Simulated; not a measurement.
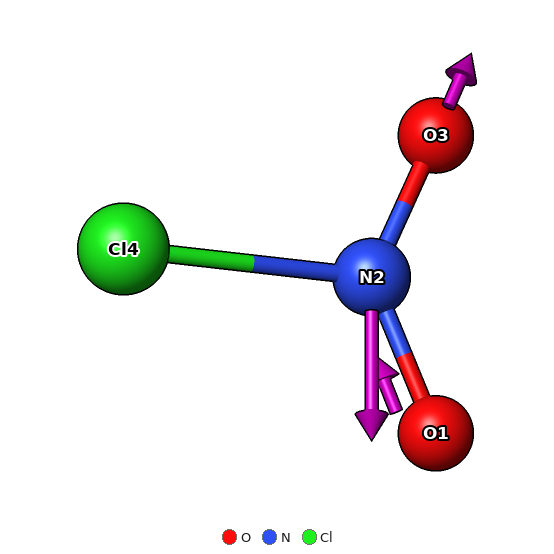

The arrows show one normal mode. Harmonic vibrations computed with RKS PBE0-D4/def2-TZVP at a stationary point of the same level.

Q: Describe the motion.

A: Mostly out-of-phase stretching of 2 N–O bonds.

Q: Estimate its harmonic wavenumber.

A: 1829 cm⁻¹; it is mode 6 of 6 counted from the lowest.

Time and hardware: the PBE0-D4/def2-TZVP vibrational analysis behind this (4 atoms in its input) took 19 s of wall time on 2 threads of AMD EPYC 7R13. The host was shared, so the time is rough. The program was a development build.
